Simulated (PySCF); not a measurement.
# C$_{3}$H$_{10}$O$_{2}$Si: what the fields show

```xyz
16

C     2.4836    0.1298   -0.0213
C     1.0959   -0.4950   -0.1065
C    -0.0103    0.5551   -0.0626
Si   -1.7467   -0.1995   -0.1587
O    -1.8831   -1.2584    1.0600
O    -2.9373    0.8982    0.0821
H     2.6477    0.8102   -0.8553
H     3.2542   -0.6379   -0.0483
H     2.5924    0.6919    0.9042
H     0.9564   -1.1905    0.7219
H     1.0125   -1.0678   -1.0323
H     0.0949    1.1343    0.8580
H     0.1411    1.2565   -0.8872
H    -1.9744   -0.8697   -1.4414
H    -2.7419   -1.4230    1.4407
H    -2.9926    1.6748   -0.4647
```

Geometry: GFN2-xTB.

Computed with PBE0/pcSseg-1, SCF density, gas phase, non-relativistic (PySCF 2.14.0).

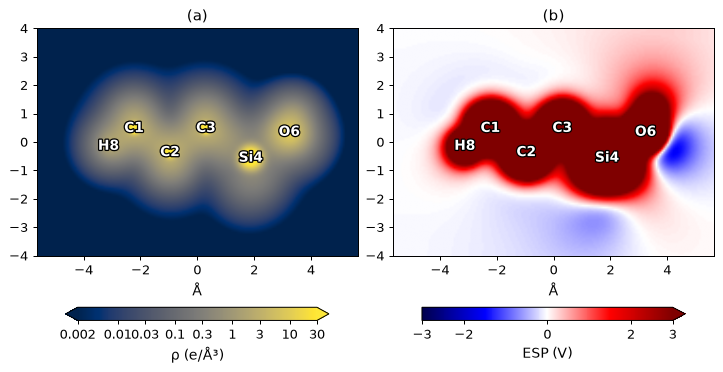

Figure 1. (a) electron density; (b) electrostatic potential on the plane of atoms C2, C3 and Si4.

Q: Describe what can be read from this map.

A: The plane passes through C, Si, O and H nuclei.
C–C (1.52 Å): ρ at the midpoint is about 1.6 e/Å³.
Si–O (1.64 Å): ρ at the midpoint is about 1.1 e/Å³.
C–Si (1.90 Å): ρ is about 0.96 e/Å³ halfway.
C–H (1.09 Å): ρ at the midpoint is about 2 e/Å³.
In this plane, outside the dense part of the molecule, the potential is most negative (−1.5 V) near O6.

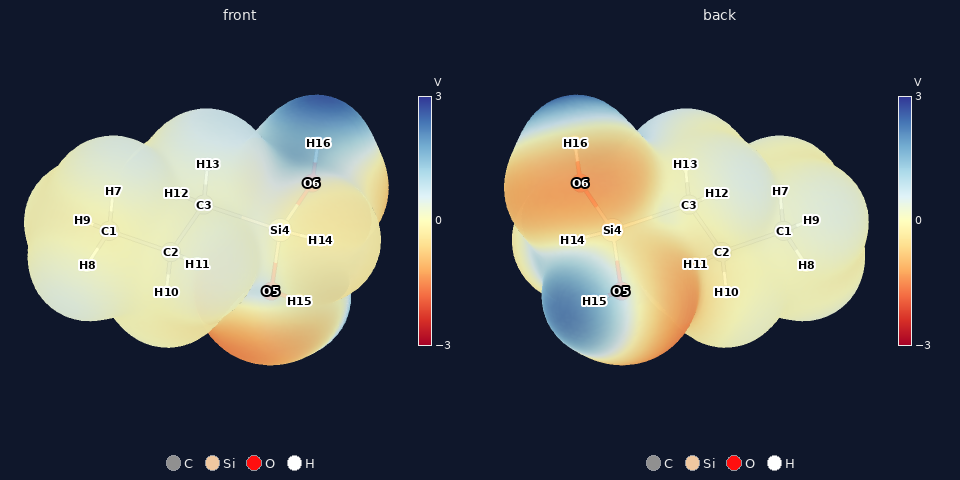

Figure 2. The electrostatic potential painted on the density surface at 0.002 e/bohr³, seen from the front and from behind; the colour scale runs from red (negative) to blue (positive).

Q: Describe the electrostatic potential map.

A: The most negative region (about −1.5 V) lies over O5, the most positive (about +2.5 V) over H16. O5 is a likely acceptor of a hydrogen bond.

Cost: the PBE0/pcSseg-1 NMR shielding run behind this (16 atoms in its input) needed 24 s on one thread of Arm Neoverse V1, with a peak memory of 0.73 GiB. The host was shared, so the time is rough.
